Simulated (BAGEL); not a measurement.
# C2H8N2 (SMILES CNNC): HF/cc-pVDZ (density fitting with cc-pvqz-jkfit)

Aim: the vertical singlet–triplet gap of C2H8N2 at HF/cc-pVDZ (density fitting with cc-pvqz-jkfit), from 2 runs. 

Program for the calculation: BAGEL 1.2.2.

### Step 1. The system as given

C2H8N2: 12 atoms, total charge 0, spin state singlet. SMILES: `CNNC`. Geometry: relaxed at PBE0-D4/def2-TZVP. This is one conformer, not always the lowest.

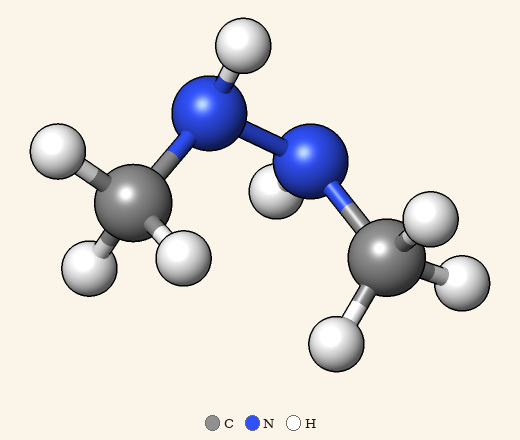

The structure, seen from a chosen angle (carbon grey, nitrogen blue, hydrogen white).

### Step 2. A single-point energy at HF/cc-pVDZ (density fitting with cc-pvqz-jkfit)

input.json

```json
{ "bagel" : [

{
  "title" : "molecule",
  "basis" : "cc-pvdz.json",
  "df_basis" : "cc-pvqz-jkfit",
  "angstrom" : true,
  "geometry" : [
    { "atom" : "C", "xyz" : [      -1.080800,       0.964670,      -0.249390 ] },
    { "atom" : "N", "xyz" : [      -0.854860,      -0.036820,       0.772500 ] },
    { "atom" : "N", "xyz" : [       0.460130,      -0.508810,       0.926440 ] },
    { "atom" : "C", "xyz" : [       1.204520,      -0.793650,      -0.283120 ] },
    { "atom" : "H", "xyz" : [      -0.832040,       0.656880,      -1.275390 ] },
    { "atom" : "H", "xyz" : [      -2.137250,       1.240970,      -0.226540 ] },
    { "atom" : "H", "xyz" : [      -0.500310,       1.861790,      -0.015120 ] },
    { "atom" : "H", "xyz" : [      -1.456830,      -0.837870,       0.635930 ] },
    { "atom" : "H", "xyz" : [       0.957460,       0.147610,       1.513360 ] },
    { "atom" : "H", "xyz" : [       1.351280,       0.060870,      -0.959530 ] },
    { "atom" : "H", "xyz" : [       0.699840,      -1.586040,      -0.843560 ] },
    { "atom" : "H", "xyz" : [       2.188870,      -1.169600,       0.004410 ] }
  ]
},

{ "title" : "hf" },

{ "title" : "print", "file" : "orbitals.molden", "orbitals" : true }

]}
```

The basis set cc-pVDZ is read from a file made from the Basis Set Exchange's data (not shown).

On the command line:

```console
BAGEL_NUM_THREADS=1 BAGEL input.json > input.out
```

Log:

```text
* using 1 threads per process

  ===============================================================
  ===============================================================

  *** Geometry ***

  { "atom" : "C", "xyz" : [     -2.042416,      1.822962,     -0.471279 ] },
  { "atom" : "N", "xyz" : [     -1.615451,     -0.069580,      1.459813 ] },
  { "atom" : "N", "xyz" : [      0.869520,     -0.961512,      1.750718 ] },
  { "atom" : "C", "xyz" : [      2.276213,     -1.499781,     -0.535019 ] },
  { "atom" : "H", "xyz" : [     -1.572328,      1.241323,     -2.410138 ] },
  { "atom" : "H", "xyz" : [     -4.038817,      2.345093,     -0.428099 ] },
  { "atom" : "H", "xyz" : [     -0.945449,      3.518273,     -0.028573 ] },
  { "atom" : "H", "xyz" : [     -2.753010,     -1.583345,      1.201734 ] },
  { "atom" : "H", "xyz" : [      1.809337,      0.278942,      2.859836 ] },
  { "atom" : "H", "xyz" : [      2.553549,      0.115028,     -1.813249 ] },
  { "atom" : "H", "xyz" : [      1.322506,     -2.997181,     -1.594097 ] },
  { "atom" : "H", "xyz" : [      4.136365,     -2.210224,      0.008334 ] },

  Number of auxiliary basis functions:      832

  Since a DF basis is specified, we compute 2- and 3-index integrals:
    o Being stored without compression. Storage requirement is 0.061 GB

  Number of basis functions:       96
  Number of electrons      :       34

    * METHOD: MOLECULE                             0.71

  *** RHF ***

  === Nuclear Repulsion ===
   137.5895821142

      * DIIS with orbital gradients will be used.

  === RHF iteration (cc-pvdz.json) ===
      0       -189.05987043          0.01431057           0.11
      1       -189.21400711          0.00711700           0.12
      2       -189.24418503          0.00157953           0.12
      3       -189.24636371          0.00035314           0.12
      4       -189.24646297          0.00010214           0.12
      5       -189.24647432          0.00002948           0.12
      6       -189.24647589          0.00000969           0.11
      7       -189.24647611          0.00000238           0.12
      8       -189.24647612          0.00000076           0.12
      9       -189.24647612          0.00000024           0.12
     10       -189.24647612          0.00000006           0.12
     11       -189.24647612          0.00000003           0.12
     12       -189.24647612          0.00000001           0.12
    * SCF iteration converged.

    * Permanent dipole moment:
           (   -0.124805,    -0.172519,     0.537166) a.u.

    * METHOD: HF                                   1.80

    * METHOD: PRINT                                0.02

  ===============================================================
```

Wall time 2.7 s (1 thread of Arm Neoverse V2, shared host); peak memory 0.19 GiB.

### Step 3. The triplet, same level

hf.json

```json
{ "bagel": [

{
  "title": "molecule",
  "basis": "cc-pvdz.json",
  "df_basis": "cc-pvqz-jkfit",
  "angstrom": true,
  "geometry": [
    { "atom": "C", "xyz": [   -1.080800,    0.964670,   -0.249390 ] },
    { "atom": "N", "xyz": [   -0.854860,   -0.036820,    0.772500 ] },
    { "atom": "N", "xyz": [    0.460130,   -0.508810,    0.926440 ] },
    { "atom": "C", "xyz": [    1.204520,   -0.793650,   -0.283120 ] },
    { "atom": "H", "xyz": [   -0.832040,    0.656880,   -1.275390 ] },
    { "atom": "H", "xyz": [   -2.137250,    1.240970,   -0.226540 ] },
    { "atom": "H", "xyz": [   -0.500310,    1.861790,   -0.015120 ] },
    { "atom": "H", "xyz": [   -1.456830,   -0.837870,    0.635930 ] },
    { "atom": "H", "xyz": [    0.957460,    0.147610,    1.513360 ] },
    { "atom": "H", "xyz": [    1.351280,    0.060870,   -0.959530 ] },
    { "atom": "H", "xyz": [    0.699840,   -1.586040,   -0.843560 ] },
    { "atom": "H", "xyz": [    2.188870,   -1.169600,    0.004410 ] }
  ]
},
{
  "title": "uhf",
  "charge": 0,
  "nopen": 2
},
{
  "title": "print",
  "file": "orbitals.molden",
  "orbitals": true
}

]}
```

The basis set cc-pVDZ is read from a file made from the Basis Set Exchange's data (not shown).

On the command line:

```console
BAGEL_NUM_THREADS=1 BAGEL hf.json > hf.out
```

Log:

```text
* using 1 threads per process

  ===============================================================
  ===============================================================

  *** Geometry ***

  { "atom" : "C", "xyz" : [     -2.042416,      1.822962,     -0.471279 ] },
  { "atom" : "N", "xyz" : [     -1.615451,     -0.069580,      1.459813 ] },
  { "atom" : "N", "xyz" : [      0.869520,     -0.961512,      1.750718 ] },
  { "atom" : "C", "xyz" : [      2.276213,     -1.499781,     -0.535019 ] },
  { "atom" : "H", "xyz" : [     -1.572328,      1.241323,     -2.410138 ] },
  { "atom" : "H", "xyz" : [     -4.038817,      2.345093,     -0.428099 ] },
  { "atom" : "H", "xyz" : [     -0.945449,      3.518273,     -0.028573 ] },
  { "atom" : "H", "xyz" : [     -2.753010,     -1.583345,      1.201734 ] },
  { "atom" : "H", "xyz" : [      1.809337,      0.278942,      2.859836 ] },
  { "atom" : "H", "xyz" : [      2.553549,      0.115028,     -1.813249 ] },
  { "atom" : "H", "xyz" : [      1.322506,     -2.997181,     -1.594097 ] },
  { "atom" : "H", "xyz" : [      4.136365,     -2.210224,      0.008334 ] },

  Number of auxiliary basis functions:      832

  Since a DF basis is specified, we compute 2- and 3-index integrals:
    o Being stored without compression. Storage requirement is 0.061 GB

  Number of basis functions:       96
  Number of electrons      :       34

    * METHOD: MOLECULE                             0.71

  *** Open-shell HF ***

  === Nuclear Repulsion ===
   137.5895821142

      * DIIS with orbital gradients will be used.

  === UHF iteration (cc-pvdz.json) ===
      0       -188.78658734          0.02235513           0.28
      1       -188.92643554          0.01000202           0.24
      2       -188.94714892          0.00408300           0.26
      3       -188.95202567          0.00152123           0.26
      4       -188.95445591          0.00069845           0.25
      5       -188.95503864          0.00041623           0.25
      6       -188.95568845          0.00024943           0.25
      7       -188.95589576          0.00015157           0.26
      8       -188.95604210          0.00005733           0.24
      9       -188.95605870          0.00003368           0.25
     10       -188.95606457          0.00002982           0.25
     11       -188.95606712          0.00003091           0.25
     12       -188.95606638          0.00002854           0.26
     13       -188.95606689          0.00001980           0.26
     14       -188.95606682          0.00001119           0.26
     15       -188.95606712          0.00000700           0.25
     16       -188.95606720          0.00000390           0.25
     17       -188.95606725          0.00000275           0.25
     18       -188.95606726          0.00000134           0.26
     19       -188.95606727          0.00000084           0.25
     20       -188.95606727          0.00000060           0.27
     21       -188.95606727          0.00000046           0.27
     22       -188.95606727          0.00000020           0.25
     23       -188.95606727          0.00000013           0.25
     24       -188.95606727          0.00000013           0.26
     25       -188.95606727          0.00000013           0.26
     26       -188.95606727          0.00000014           0.25
     27       -188.95606727          0.00000015           0.24
     28       -188.95606727          0.00000013           0.25
     29       -188.95606727          0.00000014           0.26
     30       -188.95606727          0.00000012           0.26
     31       -188.95606727          0.00000011           0.26
     32       -188.95606727          0.00000009           0.25
     33       -188.95606726          0.00000005           0.26
     34       -188.95606726          0.00000004           0.26
     35       -188.95606726          0.00000003           0.26
     36       -188.95606726          0.00000002           0.26
     37       -188.95606726          0.00000002           0.26
     38       -188.95606726          0.00000002           0.25
     39       -188.95606726          0.00000002           0.25
     40       -188.95606726          0.00000001           0.26
     41       -188.95606726          0.00000001           0.27
    * SCF iteration converged.

    * S^2 (UHF) is 2.0270

    * Permanent dipole moment:
           (   -0.119346,    -0.164857,     0.513085) a.u.

    * METHOD: UHF                                 11.01

    * METHOD: PRINT                                0.02

  ===============================================================
```

It took 12 s on 1 thread of Arm Neoverse V2, shared host; peak memory 0.19 GiB.

### Step 4. What came out

At HF/cc-pVDZ (density fitting with cc-pvqz-jkfit):

```
                                        quantity          value
                           singlet: total energy  -189.24648 Eh
                          singlet: dipole moment         1.47 D
                            singlet: HOMO energy       -9.96 eV
                            singlet: LUMO energy        4.93 eV
                          singlet: HOMO–LUMO gap       14.89 eV
                           triplet: total energy  -188.95607 Eh
                          triplet: dipole moment         1.40 D
                                   triplet: ⟨S²⟩          2.027
vertical energy of the triplet above the singlet       7.902 eV
```

What this shows: At this shape the triplet lies 7.90 eV (762 kJ/mol) above the singlet.
